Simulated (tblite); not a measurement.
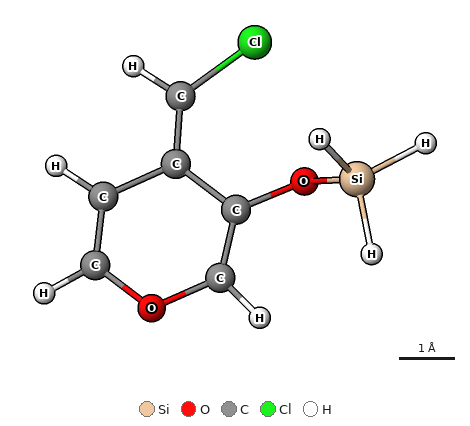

**Figure 1.** The structure as given in the input (ball-and-stick view, seen at a tilt).

Geometry relaxation of C$_{6}$H$_{7}$ClO$_{2}$Si (part 1 of 3)

System: C$_{6}$H$_{7}$ClO$_{2}$Si.
Method: GFN2-xTB geometry optimisation, gas phase (tblite 0.8.0).

It belongs to a series of runs on one base structure; here: O inserted into a C-C bond.

### Input file
```
{"job": {"kind": "relax", "xc": "GFN2-xTB", "basis": "xTB"}, "charge": 0, "multiplicity": 1}
Si     2.771500    -0.648800     0.188800
O      1.455300    -0.183900    -0.751400
C      0.175900    -0.341400    -0.282500
C     -0.374900    -1.514800     0.056700
O     -1.684300    -1.700800     0.481300
C     -2.504300    -0.587900     0.497200
C     -2.100200     0.644800     0.140500
C     -0.710100     0.850300    -0.297400
C     -0.380100     2.092500    -0.672600
Cl     1.115700     2.686100    -1.231900
H      2.719100    -2.114500     0.426400
H      2.729000     0.054300     1.499300
H      4.021800    -0.314900    -0.505200
H      0.148200    -2.471600     0.054600
H     -3.497600    -0.830400     0.840900
H     -2.797300     1.475700     0.196600
H     -1.094600     2.917300    -0.651300
```

The first line tells a small driver script what to run in tblite; the rest is the geometry in Å.

Run on 1 CPU thread, shared host.

Launch command:
```bash
OMP_NUM_THREADS=1 python <driver script> task.json out
```

### Output
```
step      E/eV     max force
  0    -839.08320    1.417
  1    -839.16875    1.018
  2    -839.23341    0.677
  3    -839.26891    0.571
  4    -839.28707    0.384
  5    -839.29981    0.358
  6    -839.31424    0.314
  7    -839.32458    0.324
  8    -839.33324    0.255
  9    -839.34279    0.287
 10    -839.35258    0.287
 11    -839.35952    0.197
 12    -839.36315    0.129
 13    -839.36509    0.133
 14    -839.36668    0.093
 15    -839.36836    0.102
 16    -839.36990    0.090
 17    -839.37111    0.086
 18    -839.37186    0.071
 19    -839.37234    0.057
 20    -839.37282    0.057
 21    -839.37344    0.075
 22    -839.37424    0.085
 23    -839.37514    0.069
 24    -839.37608    0.067
 25    -839.37707    0.089
 26    -839.37812    0.097
 27    -839.37919    0.071
 28    -839.38012    0.069
 29    -839.38088    0.062
 30    -839.38154    0.063
 31    -839.38212    0.061
 32    -839.38251    0.044
 33    -839.38273    0.039
 34    -839.38289    0.044
 35    -839.38307    0.049
 36    -839.38332    0.043
 37    -839.38357    0.036
 38    -839.38378    0.036
 39    -839.38397    0.030
 40    -839.38414    0.034
 41    -839.38430    0.033
 42    -839.38443    0.031
 43    -839.38455    0.036
 44    -839.38472    0.047
 45    -839.38493    0.043
 46    -839.38516    0.032
 47    -839.38534    0.026
 48    -839.38550    0.043
 49    -839.38571    0.060
 50    -839.38600    0.059
 51    -839.38635    0.054
 52    -839.38670    0.046
 53    -839.38707    0.050
 54    -839.38752    0.074
 55    -839.38805    0.074
 56    -839.38855    0.052
 57    -839.38895    0.051
 58    -839.38930    0.050
 59    -839.38966    0.056
 60    -839.38998    0.046
 61    -839.39022    0.034
 62    -839.39042    0.042
 63    -839.39062    0.036
 64    -839.39081    0.040
 65    -839.39094    0.026
 66    -839.39102    0.025
 67    -839.39109    0.024
 68    -839.39118    0.025
 69    -839.39126    0.030
 70    -839.39134    0.023
 71    -839.39143    0.026
 72    -839.39153    0.027
 73    -839.39163    0.026
 74    -839.39172    0.020
 75    -839.39180    0.018
 76    -839.39188    0.023
 77    -839.39202    0.026
 78    -839.39225    0.032
 79    -839.39257    0.042
 80    -839.39294    0.045
 81    -839.39334    0.053
 82    -839.39383    0.055
 83    -839.39451    0.064
 84    -839.39546    0.085
 85    -839.39480    0.158
 86    -839.39725    0.089
 87    -839.39786    0.058
 88    -839.39850    0.031
 89    -839.39865    0.028
 90    -839.39910    0.047
 91    -839.39935    0.048
 92    -839.39966    0.042
 93    -839.39999    0.041
 94    -839.40042    0.045
 95    -839.40100    0.050
 96    -839.40178    0.073
 97    -839.40237    0.101
 98    -839.40295    0.093
 99    -839.40341    0.052
100    -839.40393    0.042
101    -839.40435    0.056
102    -839.40482    0.062
103    -839.40527    0.044
104    -839.40566    0.048
105    -839.40593    0.060
106    -839.40628    0.053
107    -839.40670    0.047
108    -839.40747    0.084
109    -839.40844    0.088
110    -839.40996    0.088
111    -839.41105    0.074
112    -839.41189    0.065
113    -839.41278    0.072
114    -839.41393    0.107
115    -839.41579    0.090
116    -839.41812    0.078
117    -839.41923    0.069
118    -839.42047    0.070
119    -839.42164    0.078
120    -839.42282    0.076
121    -839.42413    0.091
122    -839.42529    0.078
123    -839.42645    0.087
124    -839.42774    0.080
125    -839.42827    0.072
126    -839.42879    0.062
127    -839.42906    0.038
128    -839.42945    0.039
129    -839.42960    0.023
130    -839.42965    0.013
131    -839.42967    0.015
132    -839.42970    0.009
```

### Trajectory as extended XYZ (Å, eV, eV/Å), 28 of the 133 frames kept, from step=0 to step=132
```
17
Properties=species:S:1:pos:R:3:forces:R:3 step=0 energy=-839.08320
Si    2.7715   -0.6488    0.1888   -0.2190   0.0270  -0.0330
O     1.4553   -0.1839   -0.7514    0.2050  -0.6570   1.2390
C     0.1759   -0.3414   -0.2825   -0.5200   0.7610  -0.5930
C    -0.3749   -1.5148    0.0567   -0.4910  -0.6220   0.3320
O    -1.6843   -1.7008    0.4813    0.2340   1.0940  -0.3570
C    -2.5043   -0.5879    0.4972    0.8310  -0.1830  -0.1300
C    -2.1002    0.6448    0.1405    0.2780  -0.9810   0.1980
C    -0.7101    0.8503   -0.2974   -0.1940   0.0400   0.1290
C    -0.3801    2.0925   -0.6726   -0.2220   0.7760  -0.0640
Cl    1.1157    2.6861   -1.2319    0.4540  -0.1590  -0.0830
H     2.7191   -2.1145    0.4264   -0.0510   0.3660  -0.0670
H     2.7290    0.0543    1.4993   -0.1130  -0.1860  -0.3920
H     4.0218   -0.3149   -0.5052   -0.5120   0.0640  -0.1390
H     0.1482   -2.4716    0.0546   -0.0830   0.4150   0.0130
H    -3.4976   -0.8304    0.8409    0.0590  -0.0560  -0.0240
H    -2.7973    1.4757    0.1966    0.3650  -0.2190  -0.1170
H    -1.0946    2.9173   -0.6513   -0.0220  -0.4800   0.0900
17
Properties=species:S:1:pos:R:3:forces:R:3 step=5 energy=-839.29981
Si    2.7653   -0.6583    0.2062   -0.0920  -0.0230   0.0330
O     1.4393   -0.2286   -0.6512    0.1780   0.1380  -0.1430
C     0.1355   -0.3201   -0.3122    0.0510   0.0780   0.1730
C    -0.3903   -1.4970    0.0598   -0.2320  -0.2400   0.0500
O    -1.6764   -1.6911    0.4634   -0.1020   0.0340  -0.0510
C    -2.4735   -0.5993    0.4976    0.0640  -0.2270  -0.0060
C    -2.0679    0.6191    0.1447    0.0570   0.0390  -0.0590
C    -0.7086    0.8769   -0.3080    0.0260  -0.0530  -0.0690
C    -0.3754    2.1240   -0.6751   -0.0600   0.1640  -0.0210
Cl    1.1542    2.6595   -1.2359    0.0270  -0.0760   0.0080
H     2.7164   -2.0943    0.4247    0.0420  -0.2410   0.0790
H     2.7167    0.0424    1.4767   -0.0040   0.0830   0.2350
H     3.9570   -0.2994   -0.5388   -0.2030   0.1240  -0.2680
H     0.1480   -2.4311    0.0592    0.1520   0.0960   0.0150
H    -3.4706   -0.8393    0.8336    0.0240   0.0020   0.0090
H    -2.7543    1.4440    0.1860   -0.0420   0.0960   0.0190
H    -1.1226    2.9046   -0.6405    0.1140   0.0080  -0.0040
17
Properties=species:S:1:pos:R:3:forces:R:3 step=10 energy=-839.35258
Si    2.7510   -0.6745    0.2387    0.0500  -0.0100   0.0150
O     1.4423   -0.2205   -0.6310   -0.1060  -0.0390   0.1410
C     0.1362   -0.3134   -0.2870   -0.0120  -0.0130  -0.1510
C    -0.3986   -1.5017    0.0544    0.2210   0.1820  -0.0190
O    -1.6856   -1.7051    0.4376    0.1070  -0.1730  -0.0120
C    -2.4659   -0.6108    0.4856   -0.0800   0.0800  -0.0400
C    -2.0614    0.6105    0.1342   -0.0190   0.1270  -0.0020
C    -0.7077    0.8831   -0.3207    0.0240  -0.0720   0.0730
C    -0.3719    2.1344   -0.6791    0.1020  -0.0890  -0.0130
Cl    1.1769    2.6302   -1.2353   -0.0660  -0.0040   0.0260
H     2.7315   -2.1353    0.4501    0.0430   0.2100   0.0390
H     2.7130    0.0447    1.5221    0.0400  -0.1570  -0.1010
H     3.8410   -0.2563   -0.6337   -0.1650  -0.0120   0.0120
H     0.1952   -2.4000    0.0703   -0.0450  -0.0650   0.0330
H    -3.4582   -0.8404    0.8354   -0.0780  -0.0180   0.0080
H    -2.7395    1.4426    0.1894   -0.0940   0.0300   0.0290
H    -1.1055    2.9245   -0.6409    0.0780   0.0240  -0.0390
17
Properties=species:S:1:pos:R:3:forces:R:3 step=15 energy=-839.36836
Si    2.7483   -0.6755    0.2454   -0.0110   0.0510  -0.0460
O     1.4404   -0.2133   -0.6113   -0.0510   0.0220  -0.0200
C     0.1342   -0.3124   -0.2952   -0.0340   0.0100   0.0490
C    -0.3881   -1.4988    0.0577   -0.0260  -0.0260  -0.0040
O    -1.6806   -1.7111    0.4253   -0.0200   0.0990  -0.0110
C    -2.4676   -0.6130    0.4742   -0.0190   0.0120   0.0110
C    -2.0671    0.6160    0.1356   -0.0160  -0.0180   0.0000
C    -0.7099    0.8819   -0.3182   -0.0530  -0.0010   0.0000
C    -0.3616    2.1282   -0.6802   -0.0120  -0.0110   0.0090
Cl    1.1828    2.6203   -1.2334    0.0790  -0.0030  -0.0200
H     2.7476   -2.1210    0.4696    0.0330  -0.0350   0.0300
H     2.7230    0.0186    1.5300    0.0490  -0.0170   0.0670
H     3.7813   -0.2409   -0.6698    0.0610   0.0270  -0.0530
H     0.2034   -2.3990    0.0801   -0.0210  -0.0270   0.0230
H    -3.4598   -0.8452    0.8314    0.0130  -0.0210  -0.0470
H    -2.7520    1.4472    0.1969    0.0290  -0.0700   0.0150
H    -1.0814    2.9301   -0.6481   -0.0010   0.0080  -0.0030
17
Properties=species:S:1:pos:R:3:forces:R:3 step=20 energy=-839.37282
Si    2.7492   -0.6657    0.2376    0.0370  -0.0070   0.0120
O     1.4316   -0.2055   -0.6060    0.0530  -0.0140   0.0170
C     0.1272   -0.3113   -0.2895    0.0230  -0.0100   0.0150
C    -0.3913   -1.5000    0.0594   -0.0390  -0.0130   0.0180
O    -1.6850   -1.7070    0.4224   -0.0340  -0.0290   0.0060
C    -2.4720   -0.6116    0.4715   -0.0050  -0.0270  -0.0130
C    -2.0716    0.6173    0.1358   -0.0140  -0.0140   0.0010
C    -0.7157    0.8833   -0.3179    0.0140   0.0050   0.0120
C    -0.3556    2.1263   -0.6807   -0.0120   0.0130  -0.0040
Cl    1.1958    2.6115   -1.2342   -0.0180  -0.0320   0.0130
H     2.7627   -2.1123    0.4811    0.0140   0.0190  -0.0370
H     2.7418    0.0007    1.5415    0.0330   0.0130  -0.0250
H     3.7753   -0.2301   -0.6908   -0.0080   0.0110   0.0060
H     0.1951   -2.4043    0.0900   -0.0080   0.0230   0.0040
H    -3.4643   -0.8537    0.8182   -0.0280   0.0140  -0.0160
H    -2.7589    1.4419    0.2041   -0.0190   0.0390  -0.0040
H    -1.0712    2.9325   -0.6522    0.0110   0.0080  -0.0060
17
Properties=species:S:1:pos:R:3:forces:R:3 step=24 energy=-839.37608
Si    2.7664   -0.6584    0.2348   -0.0130  -0.0070  -0.0020
O     1.4327   -0.2126   -0.5894   -0.0400   0.0250   0.0300
C     0.1260   -0.3109   -0.2747   -0.0260  -0.0270  -0.0040
C    -0.4025   -1.4995    0.0642    0.0060  -0.0050   0.0460
O    -1.6982   -1.7110    0.4194   -0.0150   0.0420  -0.0170
C    -2.4855   -0.6152    0.4659   -0.0090   0.0370  -0.0460
C    -2.0800    0.6142    0.1327    0.0160   0.0340   0.0560
C    -0.7183    0.8851   -0.3089   -0.0280  -0.0440  -0.0060
C    -0.3562    2.1253   -0.6819   -0.0090  -0.0430   0.0430
Cl    1.2029    2.5889   -1.2301   -0.0010   0.0080   0.0010
H     2.7828   -2.1024    0.4725    0.0310  -0.0520  -0.0290
H     2.7755   -0.0047    1.5436    0.0320   0.0460  -0.0110
H     3.7743   -0.2135   -0.7087   -0.0050   0.0130   0.0110
H     0.1839   -2.4028    0.1017    0.0120  -0.0060  -0.0070
H    -3.4852   -0.8545    0.7987    0.0440   0.0170  -0.0220
H    -2.7639    1.4436    0.2080    0.0060  -0.0190  -0.0340
H    -1.0617    2.9405   -0.6577   -0.0020  -0.0190  -0.0100
17
Properties=species:S:1:pos:R:3:forces:R:3 step=29 energy=-839.38088
Si    2.7843   -0.6535    0.2308   -0.0110  -0.0130   0.0030
O     1.4244   -0.2156   -0.5526    0.0280   0.0220  -0.0020
C     0.1168   -0.3166   -0.2524    0.0160   0.0050   0.0360
C    -0.4160   -1.5025    0.0850   -0.0120  -0.0270  -0.0230
O    -1.7207   -1.7090    0.4090   -0.0050  -0.0210   0.0020
C    -2.5054   -0.6114    0.4461    0.0180  -0.0200   0.0360
C    -2.0879    0.6199    0.1414   -0.0290  -0.0120  -0.0540
C    -0.7259    0.8794   -0.2961    0.0200   0.0290   0.0210
C    -0.3548    2.1148   -0.6723    0.0300   0.0250  -0.0140
Cl    1.2090    2.5589   -1.2224    0.0270   0.0360  -0.0090
H     2.8236   -2.1031    0.4467    0.0190   0.0100  -0.0150
H     2.8360    0.0047    1.5383    0.0050  -0.0010  -0.0310
H     3.7696   -0.1854   -0.7286   -0.0380  -0.0060   0.0130
H     0.1707   -2.4055    0.1187   -0.0140  -0.0270   0.0310
H    -3.5084   -0.8496    0.7640   -0.0130   0.0020  -0.0080
H    -2.7723    1.4475    0.2017   -0.0130   0.0420  -0.0060
H    -1.0499    2.9391   -0.6672   -0.0290  -0.0430   0.0190
17
Properties=species:S:1:pos:R:3:forces:R:3 step=34 energy=-839.38289
Si    2.7904   -0.6538    0.2296    0.0040   0.0010  -0.0050
O     1.4216   -0.2125   -0.5330   -0.0080  -0.0140   0.0090
C     0.1144   -0.3189   -0.2351    0.0010   0.0000  -0.0030
C    -0.4226   -1.5070    0.0906    0.0070   0.0120   0.0070
O    -1.7310   -1.7101    0.4046    0.0080   0.0070   0.0140
C    -2.5123   -0.6099    0.4412   -0.0080   0.0120  -0.0140
C    -2.0945    0.6218    0.1356    0.0220   0.0030  -0.0020
C    -0.7259    0.8794   -0.2869    0.0130  -0.0070  -0.0100
C    -0.3485    2.1116   -0.6691    0.0000  -0.0060   0.0010
Cl    1.2172    2.5543   -1.2199   -0.0310   0.0250   0.0190
H     2.8477   -2.1033    0.4327    0.0010  -0.0030  -0.0010
H     2.8651    0.0082    1.5317   -0.0050  -0.0080   0.0140
H     3.7562   -0.1722   -0.7395    0.0080   0.0030  -0.0260
H     0.1613   -2.4121    0.1340   -0.0170  -0.0050   0.0110
H    -3.5197   -0.8475    0.7459   -0.0080   0.0000   0.0030
H    -2.7765    1.4535    0.1959    0.0110  -0.0150  -0.0180
H    -1.0499    2.9304   -0.6682    0.0030  -0.0040   0.0020
17
Properties=species:S:1:pos:R:3:forces:R:3 step=39 energy=-839.38397
Si    2.7996   -0.6531    0.2265    0.0080   0.0000  -0.0040
O     1.4223   -0.2157   -0.5208    0.0050  -0.0060  -0.0190
C     0.1158   -0.3223   -0.2253   -0.0040  -0.0080  -0.0100
C    -0.4271   -1.5081    0.0992    0.0030  -0.0100   0.0270
O    -1.7368   -1.7072    0.4097   -0.0050  -0.0060  -0.0020
C    -2.5183   -0.6071    0.4346    0.0070  -0.0090   0.0130
C    -2.0930    0.6219    0.1298   -0.0210  -0.0030   0.0000
C    -0.7219    0.8761   -0.2845   -0.0190   0.0010  -0.0010
C    -0.3473    2.1089   -0.6664   -0.0140   0.0100   0.0080
Cl    1.2135    2.5677   -1.2105    0.0290   0.0020   0.0090
H     2.8624   -2.1036    0.4222    0.0050   0.0000   0.0030
H     2.8795    0.0053    1.5312    0.0050  -0.0150  -0.0020
H     3.7519   -0.1652   -0.7547   -0.0020  -0.0030   0.0010
H     0.1474   -2.4185    0.1490    0.0250   0.0010   0.0030
H    -3.5276   -0.8439    0.7349    0.0060   0.0170  -0.0080
H    -2.7744    1.4536    0.1820   -0.0040   0.0160  -0.0200
H    -1.0530    2.9232   -0.6668   -0.0240   0.0120   0.0020
17
Properties=species:S:1:pos:R:3:forces:R:3 step=44 energy=-839.38472
Si    2.8043   -0.6538    0.2226   -0.0240  -0.0090  -0.0070
O     1.4223   -0.2207   -0.5201   -0.0060   0.0000  -0.0030
C     0.1155   -0.3256   -0.2229   -0.0020   0.0190   0.0060
C    -0.4271   -1.5097    0.1105    0.0000   0.0130  -0.0180
O    -1.7390   -1.7067    0.4150    0.0120   0.0030   0.0220
C    -2.5197   -0.6057    0.4335   -0.0020   0.0010  -0.0080
C    -2.0950    0.6221    0.1242    0.0110   0.0000  -0.0150
C    -0.7223    0.8745   -0.2851    0.0140   0.0140  -0.0040
C    -0.3501    2.1100   -0.6625    0.0160   0.0040  -0.0050
Cl    1.2143    2.5770   -1.1980   -0.0310  -0.0190   0.0290
H     2.8721   -2.1043    0.4177    0.0050  -0.0020  -0.0030
H     2.8874   -0.0025    1.5306    0.0040  -0.0040  -0.0090
H     3.7486   -0.1629   -0.7644    0.0060   0.0010   0.0030
H     0.1482   -2.4203    0.1600    0.0040   0.0170   0.0130
H    -3.5312   -0.8375    0.7281   -0.0130  -0.0120   0.0060
H    -2.7741    1.4565    0.1662   -0.0130  -0.0080  -0.0050
H    -1.0612    2.9214   -0.6651    0.0190  -0.0170  -0.0010
17
Properties=species:S:1:pos:R:3:forces:R:3 step=49 energy=-839.38571
Si    2.8059   -0.6581    0.2127    0.0230  -0.0030  -0.0020
O     1.4200   -0.2261   -0.5221    0.0030   0.0170   0.0060
C     0.1146   -0.3244   -0.2173    0.0040  -0.0090  -0.0100
C    -0.4285   -1.5064    0.1219    0.0060   0.0080   0.0240
O    -1.7391   -1.7025    0.4325    0.0000   0.0080   0.0000
C    -2.5237   -0.6035    0.4297   -0.0070  -0.0030   0.0060
C    -2.0983    0.6214    0.1104   -0.0200  -0.0040   0.0060
C    -0.7223    0.8745   -0.2856   -0.0210  -0.0150   0.0040
C    -0.3515    2.1113   -0.6568   -0.0090  -0.0100   0.0080
Cl    1.2139    2.5839   -1.1690    0.0570   0.0170  -0.0060
H     2.8888   -2.1072    0.4081   -0.0140  -0.0170  -0.0170
H     2.9017   -0.0159    1.5239   -0.0130   0.0120  -0.0050
H     3.7461   -0.1597   -0.7750   -0.0060  -0.0020   0.0010
H     0.1510   -2.4135    0.1826   -0.0060   0.0020   0.0030
H    -3.5380   -0.8330    0.7184    0.0130  -0.0160   0.0010
H    -2.7793    1.4553    0.1391   -0.0110  -0.0180  -0.0110
H    -1.0682    2.9161   -0.6635    0.0010   0.0320  -0.0060
17
Properties=species:S:1:pos:R:3:forces:R:3 step=54 energy=-839.38752
Si    2.8117   -0.6705    0.1959   -0.0290   0.0130   0.0000
O     1.4190   -0.2255   -0.5218   -0.0060   0.0000   0.0150
C     0.1142   -0.3203   -0.2122   -0.0070   0.0130   0.0440
C    -0.4259   -1.4955    0.1528    0.0050  -0.0240   0.0030
O    -1.7352   -1.6933    0.4662    0.0020  -0.0160  -0.0030
C    -2.5311   -0.6039    0.4259    0.0260   0.0010   0.0080
C    -2.1104    0.6171    0.0866    0.0200   0.0030  -0.0240
C    -0.7282    0.8749   -0.2891    0.0220   0.0300  -0.0130
C    -0.3514    2.1149   -0.6460    0.0170   0.0250  -0.0090
Cl    1.2307    2.5987   -1.1138   -0.0650  -0.0280   0.0220
H     2.9057   -2.1227    0.3799   -0.0310   0.0310  -0.0280
H     2.9147   -0.0318    1.5084   -0.0080  -0.0070   0.0010
H     3.7388   -0.1557   -0.7948    0.0120  -0.0100  -0.0120
H     0.1559   -2.3992    0.2252    0.0120  -0.0310   0.0120
H    -3.5461   -0.8387    0.7068    0.0010  -0.0050  -0.0020
H    -2.7997    1.4438    0.0847   -0.0120   0.0070  -0.0080
H    -1.0700    2.9196   -0.6646    0.0400  -0.0020  -0.0050
17
Properties=species:S:1:pos:R:3:forces:R:3 step=59 energy=-839.38966
Si    2.8163   -0.6774    0.1723    0.0090   0.0200  -0.0050
O     1.4125   -0.2233   -0.5136   -0.0090   0.0260  -0.0030
C     0.1115   -0.3150   -0.1896    0.0060  -0.0150  -0.0130
C    -0.4217   -1.4881    0.1947    0.0060   0.0100   0.0030
O    -1.7310   -1.6846    0.5085    0.0060   0.0050   0.0040
C    -2.5344   -0.6036    0.4211   -0.0120  -0.0060  -0.0180
C    -2.1224    0.6119    0.0500   -0.0050  -0.0030   0.0170
C    -0.7330    0.8786   -0.2922   -0.0110  -0.0300   0.0360
C    -0.3499    2.1213   -0.6325   -0.0150  -0.0290   0.0140
Cl    1.2419    2.6106   -1.0395    0.0530   0.0030  -0.0190
H     2.9162   -2.1309    0.3309   -0.0320   0.0050  -0.0160
H     2.9327   -0.0549    1.4905    0.0070  -0.0060   0.0160
H     3.7333   -0.1539   -0.8251   -0.0130  -0.0070   0.0030
H     0.1624   -2.3899    0.2856    0.0050   0.0190   0.0030
H    -3.5526   -0.8446    0.6869    0.0080   0.0190  -0.0060
H    -2.8252    1.4277    0.0105    0.0250  -0.0120  -0.0120
H    -1.0633    2.9282   -0.6686   -0.0290   0.0010  -0.0030
```

Cost: the GFN2-xTB geometry optimisation behind this (17 atoms in its input) took 1.1 s (wall time) on one thread of Arm Neoverse V2, with a peak memory of 0.18 GiB. The machine was shared with other jobs.
